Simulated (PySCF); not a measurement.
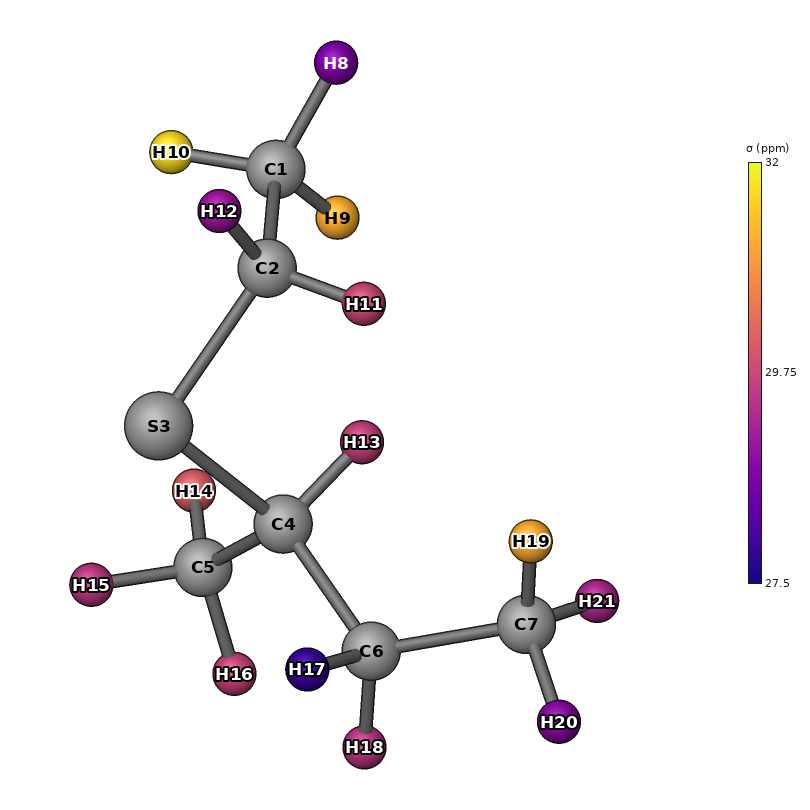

Atoms are coloured by their isotropic NMR shieldings (H only, the others grey). Geometry: a frame of a GFN2-xTB molecular-dynamics simulation, not a minimum. Properties computed with GIAO PBE0/pcSseg-1 NMR shielding, non-relativistic, gas phase (PySCF 2.14.0).

Give the isotropic NMR shieldings of the H atoms atom by atom.

```json
{"atom": "H8", "σ (ppm)": "28.65"}
{"atom": "H9", "σ (ppm)": "31.20"}
{"atom": "H10", "σ (ppm)": "31.69"}
{"atom": "H11", "σ (ppm)": "29.81"}
{"atom": "H12", "σ (ppm)": "29.02"}
{"atom": "H13", "σ (ppm)": "29.67"}
{"atom": "H14", "σ (ppm)": "30.09"}
{"atom": "H15", "σ (ppm)": "29.53"}
{"atom": "H16", "σ (ppm)": "29.71"}
{"atom": "H17", "σ (ppm)": "27.86"}
{"atom": "H18", "σ (ppm)": "29.50"}
{"atom": "H19", "σ (ppm)": "31.17"}
{"atom": "H20", "σ (ppm)": "28.79"}
{"atom": "H21", "σ (ppm)": "29.29"}
```

The PBE0/pcSseg-1 NMR shielding run behind this (21 atoms in its input) took 54 s on one thread of Intel Xeon Platinum 8259CL, with a peak memory of 0.93 GiB. The host was shared, so the time is rough.
